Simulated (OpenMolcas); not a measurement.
**Excited-state calculation, with input and output: C$_{2}$H$_{2}$CuF$_{2}$S$_{2}$ (charge −2) (part 1 of 4)**

The run: excited-state calculation of C$_{2}$H$_{2}$CuF$_{2}$S$_{2}$, charge −2, multiplicity 2. Method and program: MC-PDFT (tOPBE)/ANO-RCC-VDZ, DKH2 (OpenMolcas 26.06).

The geometry comes from this level: GFN2-xTB.

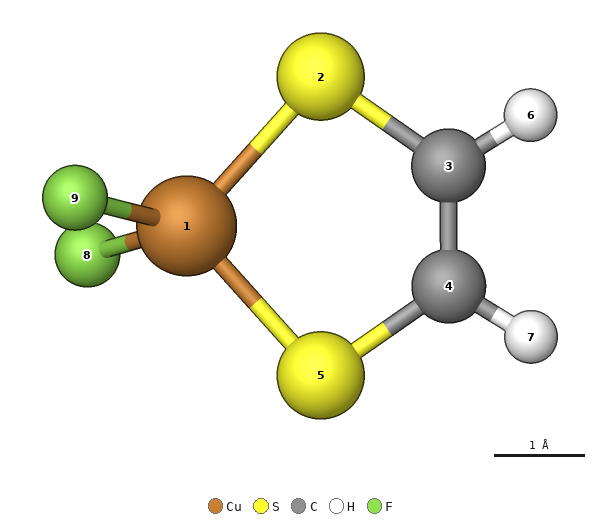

Fig. 1: The structure as given in the input (ball-and-stick view, seen at a tilt; atoms are numbered from 1 in the order of the input). Sticks mark near contacts. Bond lengths as drawn: Cu–F 1.88 Å, Cu–S 2.24 Å, C–C 1.34 Å, C–H 1.08 Å and C–S 1.74 Å.

The input:
```
* C2H2CuF2S2 MC-PDFT
&GATEWAY
XBAS
Cu.ANO-RCC-VDZ
S.ANO-RCC-VDZ
C.ANO-RCC-VDZ
H.ANO-RCC-VDZ
F.ANO-RCC-VDZ
End of Basis
ZMAT
Cu1
S2 1 2.236306
C3 2 1.740809 1 97.09692
C4 3 1.340493 2 124.81088 1 3.04443
S5 4 1.740522 3 124.76838 2 -3.78792
H6 3 1.076452 4 121.5965 5 177.71879
H7 4 1.076876 3 121.72467 6 -0.76006
F8 1 1.884015 2 122.82609 3 -116.2945
F9 1 1.880754 8 102.65356 5 -130.32185
End of ZMAT
RICD
&SEWARD
Relativistic=R02E00
&RASSCF
FileOrb=$CurrDir/step2.RasOrb
Spin=2
Nactel=9 0 0
Inactive=43
Ras2=5
CIRoot=5 5 1
OrbListing=Nothing
OrbAppear=Compact
&MCPDFT
KSDFT=T:OPBE
```

Run as:
```bash
export MOLCAS_MEM=1860
pymolcas step6.input > step6.log
```

The program's output:
```
--- Start Module: gateway ---

                                              &GATEWAY

                       available to each process: 1.9 GB of memory, 1 thread

++    Symmetry information:
      ---------------------

                    Character Table for C1

                             E
                    a        1  x, y, xy, Rz, z, xz, Ry, yz, Rx, I
--

++    Basis set information:
      ----------------------

      Basis set label: CU.ANO-RCC...5S4P2D.

      Electronic valence basis set:
      ------------------
      Associated Effective Charge  29.000000 au
      Associated Actual Charge     29.000000 au
      Nuclear Model: Point charge

      Shell  nPrim  nBasis  Cartesian Spherical Contaminant
         s      21       5        X
         p      15       4        X
         d      10       2                 X

      Basis set label: S.ANO-RCC...4S3P.

      Electronic valence basis set:
      ------------------
      Associated Effective Charge  16.000000 au
      Associated Actual Charge     16.000000 au
      Nuclear Model: Point charge

      Shell  nPrim  nBasis  Cartesian Spherical Contaminant
         s      17       4        X
         p      12       3        X

      Basis set label: C.ANO-RCC...3S2P.

      Electronic valence basis set:
      ------------------
      Associated Effective Charge   6.000000 au
      Associated Actual Charge      6.000000 au
      Nuclear Model: Point charge

      Shell  nPrim  nBasis  Cartesian Spherical Contaminant
         s      14       3        X
         p       9       2        X

      Basis set label: S.ANO-RCC...4S3P.

      Electronic valence basis set:
      ------------------
      Associated Effective Charge  16.000000 au
      Associated Actual Charge     16.000000 au
      Nuclear Model: Point charge

      Shell  nPrim  nBasis  Cartesian Spherical Contaminant
         s      17       4        X
         p      12       3        X

      Basis set label: H.ANO-RCC...2S.

      Electronic valence basis set:
      ------------------
      Associated Effective Charge   1.000000 au
      Associated Actual Charge      1.000000 au
      Nuclear Model: Point charge

      Shell  nPrim  nBasis  Cartesian Spherical Contaminant
         s       8       2        X

      Basis set label: F.ANO-RCC...3S2P.

      Electronic valence basis set:
      ------------------
      Associated Effective Charge   9.000000 au
      Associated Actual Charge      9.000000 au
      Nuclear Model: Point charge

      Shell  nPrim  nBasis  Cartesian Spherical Contaminant
         s      14       3        X
         p       9       2        X
--

++    Molecular structure info:
      -------------------------

                    ************************************************
                    **** Cartesian Coordinates / bohr, angstrom ****
                    ************************************************

     Center  Label                x              y              z                     x              y              z
        1      CU1              0.000000       0.000000       0.000000              0.000000       0.000000       0.000000
        2      S2               0.000000       0.000000       4.226006              0.000000       0.000000       2.236306
        3      C3               3.264449       0.000000       4.632436              1.727472       0.000000       2.451380
        4      C4               4.956073       0.110461       2.750116              2.622641       0.058453       1.455299
        5      S5               4.203110       0.095745      -0.451614              2.224190       0.050666      -0.238984
        6      H6               3.841627      -0.053495       6.582301              2.032901      -0.028308       3.483204
        7      H7               6.957579       0.173049       3.112445              3.681792       0.091573       1.647035
        8      F8              -1.325309       2.682206      -1.929991             -0.701323       1.419362      -1.021307
        9      F9              -1.975382      -2.762852      -1.047004             -1.045327      -1.462038      -0.554050

                    ***************************************
                    *    InterNuclear Distances / bohr    *
                    ***************************************

               1 CU1           2 S2            3 C3            4 C4            5 S5            6 H6
    1 CU1      0.000000
    2 S2       4.226006        0.000000
    3 C3       5.667106        3.289652        0.000000
    4 C4       5.669038        5.172341        2.533165        0.000000
    5 S5       4.228387        6.289311        5.170863        3.289110        0.000000
    6 H6       7.621525        4.507004        2.034199        3.994310        7.044778        0.000000
    7 H7       7.623986        7.048253        3.997441        2.035001        4.505063        4.669088
    8 F8       3.560272        6.844485        8.445446        8.244576        6.280031       10.326684
    9 F9       3.554110        6.272169        8.206413        8.409465        6.833727        9.969177

               7 H7            8 F8            9 F9
    7 H7       0.000000
    8 F8      10.016400        0.000000
    9 F9      10.281941        5.554360        0.000000

                    *******************************************
                    *    InterNuclear Distances / angstrom    *
                    *******************************************

               1 CU1           2 S2            3 C3            4 C4            5 S5            6 H6
    1 CU1      0.000000
    2 S2       2.236306        0.000000
    3 C3       2.998903        1.740809        0.000000
    4 C4       2.999926        2.737085        1.340493        0.000000
    5 S5       2.237566        3.328160        2.736303        1.740522        0.000000
    6 H6       4.033137        2.385004        1.076452        2.113698        3.727936        0.000000
    7 H7       4.034440        3.729775        2.115354        1.076876        2.383977        2.470775
    8 F8       1.884015        3.621945        4.469138        4.362842        3.323249        5.464646
    9 F9       1.880754        3.319089        4.342647        4.450097        3.616253        5.275461

               7 H7            8 F8            9 F9
    7 H7       0.000000
    8 F8       5.300450        0.000000
    9 F9       5.440969        2.939241        0.000000

                    **************************************
                    *    Valence Bond Angles / degree    *
                    **************************************
                          Atom centers                 Phi
                      4 C4       3 C3       6 H6       121.60
                      3 C3       4 C4       7 H7       121.72

           ***************************************************************
           *              Valence Dihedral Angles / degree               *
           ***************************************************************
                    Atom centers                       Phi1     Phi2     Theta
           6 H6       3 C3       4 C4       7 H7        121.60   121.72    -0.76
--

            Nuclear Potential Energy            738.52607391 au

--- Stop Module: gateway /rc=_RC_ALL_IS_WELL_ ---
--- Module gateway spent 2 seconds ---

--- Start Module: seward ---

                                              &SEWARD

                       available to each process: 1.9 GB of memory, 1 thread

               SEWARD will generate:
                  Multipole Moment integrals up to order  2
                  Kinetic Energy integrals
                  Nuclear Attraction integrals (point charge)
                  One-Electron Hamiltonian integrals
                  Velocity integrals
                  Relativistic Douglas-Kroll-Hess integrals:
                    - Parametrization         : EXP
                    - DKH order of Hamiltonian: 2
                    - DKH order of Properties : 0
                         - multipole moment operators
                         - electric potential operators
                         - contact operators
                  Orbital angular momentum around (  0.9493   0.0156   0.8512 )
                  Velocity quadrupole around (  0.9493   0.0156   0.8512 )
                  Atomic mean-field integrals
                  RI decomposed two-electron repulsion integrals stored Cholesky style
                   - acCD auxiliary basis
                   - CD Threshold:   1.00E-04

                   Integrals are discarded if absolute value <: 1.00E-14
                   Integral cutoff threshold is set to       <: 1.00E-16

            Nuclear Potential Energy            738.52607391 au

      Basis set specifications :
      Symmetry species         a
      Basis functions           93

--- Stop Module: seward /rc=_RC_ALL_IS_WELL_ ---
--- Module seward spent 2 seconds ---

--- Start Module: rasscf ---

                                              &RASSCF

                       available to each process: 1.9 GB of memory, 1 thread

      Header of the ONEINT file:
      --------------------------

      OrdInt status: non-squared

      Cartesian coordinates in angstrom:
      -----------------------------------------------------
      No.  Label        X            Y            Z
      -----------------------------------------------------
       1   CU1        0.00000000   0.00000000   0.00000000
       2   S2         0.00000000   0.00000000   2.23630600
       3   C3         1.72747193   0.00000000   2.45137970
       4   C4         2.62264071   0.05845320   1.45529859
       5   S5         2.22419015   0.05066614  -0.23898395
       6   H6         2.03290122  -0.02830808   3.48320358
       7   H7         3.68179234   0.09157347   1.64703485
       8   F8        -0.70132307   1.41936241  -1.02130741
       9   F9        -1.04532697  -1.46203806  -0.55405040
      -----------------------------------------------------
      Nuclear repulsion energy =  738.52607391

++    Wave function specifications:
      -----------------------------

      Number of closed shell electrons          86
      Number of electrons in active shells       9
      Max number of holes in RAS1 space          0
      Max nr of electrons in RAS3 space          0
      Number of inactive orbitals               43
      Number of active orbitals                  5
      Number of secondary orbitals              45
      Spin quantum number                      0.5
      State symmetry                             1
--

++    Orbital specifications:
      -----------------------

      Symmetry species                           1
                                                 a
      Frozen orbitals                            0
      Inactive orbitals                         43
      Active orbitals                            5
      RAS1 orbitals                              0
      RAS2 orbitals                              5
      RAS3 orbitals                              0
      Secondary orbitals                        45
      Deleted orbitals                           0
      Number of basis functions                 93
--

++    CI expansion specifications:
      ----------------------------

      Number of CSFs                             5
      Number of determinants                     5
      Number of root(s) required                 5
      Root chosen for geometry opt.              5
      CI roots used                              1     2     3     4     5
      weights                                0.200 0.200 0.200 0.200 0.200
      highest root included in the CI            5
      max. size of the explicit Hamiltonian      5
--

++    Optimization specifications:
      ----------------------------

      RASSCF algorithm: LK RI/DF
      Maximum number of macro iterations       200
      Maximum number of SX iterations          100
      Threshold for RASSCF energy            1.000E-08
      Threshold for max MO rotation          1.000E-01
      Threshold for max BLB element          1.000E-04
      Level shift parameter                  5.000E-01
      Make Quasi-Newton update
--

      The MO-coefficients are taken from the file:
      step2.RasOrb
      Title: RASSCF average (pseudo-natural) orbitals

      Total molecular charge   -2.00

      ************************************************************************************************************************
      *                                            Wave function control section                                             *
      ************************************************************************************************************************

                                         RASSCF iterations: Energy and convergence statistics
                                         ----------------------------------------------------

          iter iter root      energy       change     param      element    value   shift minimum  type update hh:mm:ss
 Nr of preliminary CI iterations:   1
      Total energies have been shifted. Add                -2000.00 au
        1   1    3    0  -726.40552073    0.00E+00   1.14E-06   43  49 1  2.27E-06   0.79   0.00    SX    NO    0:00:00
        2   1    3    0  -726.40552073   -7.55E-11   8.99E-07   43  49 1  1.97E-06   0.79   0.00    SX    NO    0:00:00
        3   1    3    0  -726.40552073   -1.59E-11   7.81E-07   43  49 1  1.71E-06   0.79   0.00    SX    NO    0:00:00
        4   1    2    0  -726.40552073   -3.18E-12   6.82E-07   43  49 1  1.49E-06   0.79   0.00    SX    NO    0:00:00
      Convergence after  4 iterations
        5   1    2    0  -726.40552073    4.55E-13   6.82E-07   43  49 1  1.29E-06   0.79   0.00    SX    NO    0:00:00

      ************************************************************************************************************************
                                                      Wave function printout:
                       occupation of active orbitals, and spin coupling of open shells (u,d: Spin up or down)
      ************************************************************************************************************************

      Note: transformation to natural orbitals
      has been made, which may change the order of the CSFs.

      printout of CI-coefficients larger than  0.05 for root  1
      energy=   -2726.420940
      conf/sym  11111     Coeff  Weight
             1  2222u   0.46349 0.21482
             3  22u22  -0.23674 0.05604
             4  2u222  -0.62228 0.38724
             5  u2222   0.58464 0.34180

      printout of CI-coefficients larger than  0.05 for root  2
      energy=   -2726.409366
      conf/sym  11111     Coeff  Weight
             1  2222u   0.52094 0.27138
             2  222u2  -0.52172 0.27219
             3  22u22   0.32838 0.10783
             4  2u222  -0.23690 0.05612
             5  u2222  -0.54081 0.29247

      printout of CI-coefficients larger than  0.05 for root  3
      energy=   -2726.407982
      conf/sym  11111     Coeff  Weight
             1  2222u  -0.60049 0.36058
             2  222u2  -0.73815 0.54487
             3  22u22  -0.05488 0.00301
             4  2u222  -0.22716 0.05160
             5  u2222   0.19985 0.03994

      printout of CI-coefficients larger than  0.05 for root  4
      energy=   -2726.397627
      conf/sym  11111     Coeff  Weight
             1  2222u  -0.12429 0.01545
             2  222u2   0.16319 0.02663
             3  22u22   0.91132 0.83050
             4  2u222  -0.12915 0.01668
             5  u2222   0.33278 0.11074

      printout of CI-coefficients larger than  0.05 for root  5
      energy=   -2726.391688
      conf/sym  11111     Coeff  Weight
             1  2222u  -0.37117 0.13776
             2  222u2   0.39525 0.15622
             3  22u22  -0.05109 0.00261
             4  2u222  -0.69883 0.48836
             5  u2222  -0.46373 0.21504

      Natural orbitals and occupation numbers for root  1
      sym 1:   2.000000   1.000000   2.000000   2.000000   2.000000

      Natural orbitals and occupation numbers for root  2
      sym 1:   1.000000   2.000000   2.000000   2.000000   2.000000

      Natural orbitals and occupation numbers for root  3
      sym 1:   2.000000   2.000000   2.000000   1.000000   2.000000

      Natural orbitals and occupation numbers for root  4
      sym 1:   2.000000   2.000000   1.000000   2.000000   2.000000

      Natural orbitals and occupation numbers for root  5
      sym 1:   2.000000   1.000000   2.000000   2.000000   2.000000

      ************************************************************************************************************************
      *                                                    Final results                                                     *
      ************************************************************************************************************************

++    Final optimization conditions:
      ------------------------------
```

Timing: the OpenMolcas run behind this (9 atoms in its input) needed 17 s of wall time on one thread of Arm Neoverse V1. The host was shared with other jobs.
